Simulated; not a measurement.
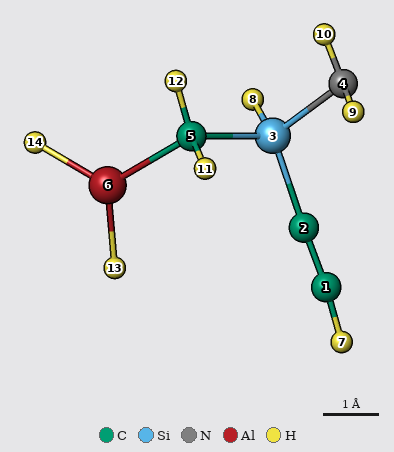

C₃H₈AlNSi, before the relaxation. Style: ball-and-stick. Shown at a tilt.

The run prepares the start of a later molecular dynamics calculation, from a guessed geometry.

Method: RKS r2SCAN-D4/STO-3G.

The input:
```yaml
crystal:
  periodic: [false, false, false]
  atoms:
    - { symbol: C, position_ang: [-1.948, -0.709, 2.029] }
    - { symbol: C, position_ang: [-1.2666, -0.7233, 1.062] }
    - { symbol: Si, position_ang: [-0.1887, -0.7998, -0.3894] }
    - { symbol: "N", position_ang: [0.8845, -2.294, -0.2966] }
    - { symbol: C, position_ang: [0.9924, 0.6683, -0.3993] }
    - { symbol: Al, position_ang: [-0.0544, 2.3692, -0.64] }
    - { symbol: H, position_ang: [-2.6139, -0.612, 2.8592] }
    - { symbol: H, position_ang: [-0.9176, -0.7906, -1.6158] }
    - { symbol: H, position_ang: [1.4185, -2.2132, 0.598] }
    - { symbol: H, position_ang: [1.4515, -2.297, -1.0957] }
    - { symbol: H, position_ang: [1.527, 0.7229, 0.6036] }
    - { symbol: H, position_ang: [1.7373, 0.579, -1.1956] }
    - { symbol: H, position_ang: [-1.2398, 2.7738, 0.3955] }
    - { symbol: H, position_ang: [0.205, 3.2966, -1.8861] }
basis:
  gaussian: { orbitals: STO-3G }
hamiltonian:
  xc: r2scan
  dispersion: d4
relax:
  f_tol: 0.02
  max_steps: 40
output:
  orbitals: {}
```

Launched with:
```bash
dft run input.yaml --threads 1 --pin off --max-ram 2048MiB --backend cpu --events-out ev --progress --plain --runs-dir out
```

Where does the relaxation end?

Answer. The energy falls by 27.6 kcal/mol in 24 accepted moves (26 points after the start). The largest force component goes from 4.9 to 0.017 eV/Å. The line search rejected the trial steps at points 10, 25 of the run, counted from 0. The atom that moves furthest after the best rigid fit is H14 (2.21 Å). Largest moves by element: H 2.21 Å, C 1.27 Å, Al 1.11 Å, Si 0.46 Å, N 0.34 Å. Some distances before and after: C1–Al6 4.493 → 2.379 Å, C2–Al6 3.732 → 2.454 Å, Al6–H13 1.625 → 1.503 Å, Al6–H14 1.575 → 1.501 Å. New bonds form, among them: C1–Al6 (4.49 → 2.38 Å). Among the angles between lasting bonds that change: C1–C2–Si3 177.8° → 157.6°, N4–Si3–C5 105.5° → 123.3°, C2–Si3–C5 110.2° → 94.2°. Among other motions, torsion angles change about Si3–C5 by about 50°.

Final geometry:

```xyz
14

C    -1.9502    0.2408    1.1825
C    -1.2347   -0.4896    0.5063
Si    0.1582   -0.9557   -0.6462
N     0.9207   -2.4236    0.0132
C     0.9565    0.7281   -0.5824
Al   -0.4374    1.8157    0.2400
H    -2.6824    0.7166    1.8237
H    -0.4365   -1.3136   -1.9185
H     1.5884   -2.1436    0.7777
H     1.5662   -2.8044   -0.7264
H     1.8600    0.6939    0.0362
H     1.2597    1.0582   -1.5805
H    -0.1433    2.4054    1.5905
H    -1.4381    2.4428   -0.6872
```

The end point in the same view:

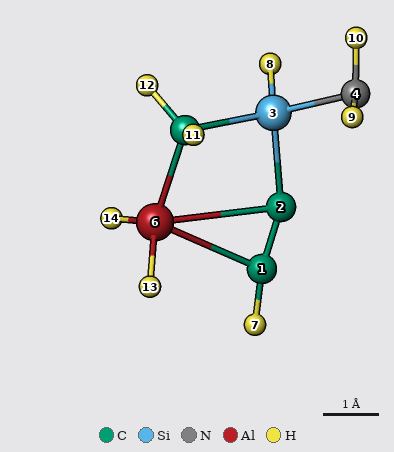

Limits of the set-up: STO-3G is a minimal basis, so the numbers are rough.

Timing: the r2SCAN-D4/STO-3G relaxation behind this (14 atoms in its input) took 56 s of wall time on one thread of AMD EPYC 9R45 (Zen 5), with a peak memory of 0.2 GiB. The host was shared, so the time is rough. The program was a development build.
